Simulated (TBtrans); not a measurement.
# Eigenchannels: benzoquinonedithiol between two carbon chains

The transmission of benzoquinonedithiol between two carbon chains is taken apart here into eigenchannels, independent ways through the junction (PBE in SIESTA and TBtrans, DZP basis). They are numbered by size at each energy, so that one number can stand for different waves at different energies. Both spins are treated alike.

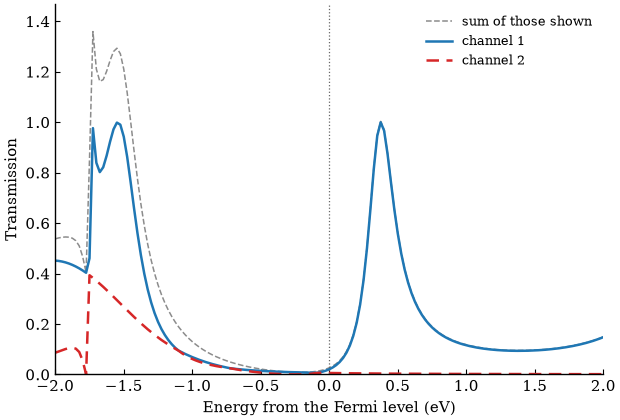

At the Fermi level channel 1, channel 2 and channel 3 pass 0.02, 0.01 and 0.00 of an electron wave for each spin; at low temperature one of them carries about 80 % of the current.

Values given without a source come from calculations.

Measured cost: 4.4 s on 2 MPI ranks of Intel Xeon Platinum 8375C at 2.90GHz (Ice Lake), shared host (TBtrans, transmission, PBE, HC11SO, 28 atoms, k-mesh 1×1×2, basis DZP, transverse mesh 1×1). The earlier runs whose files it reads are not counted.
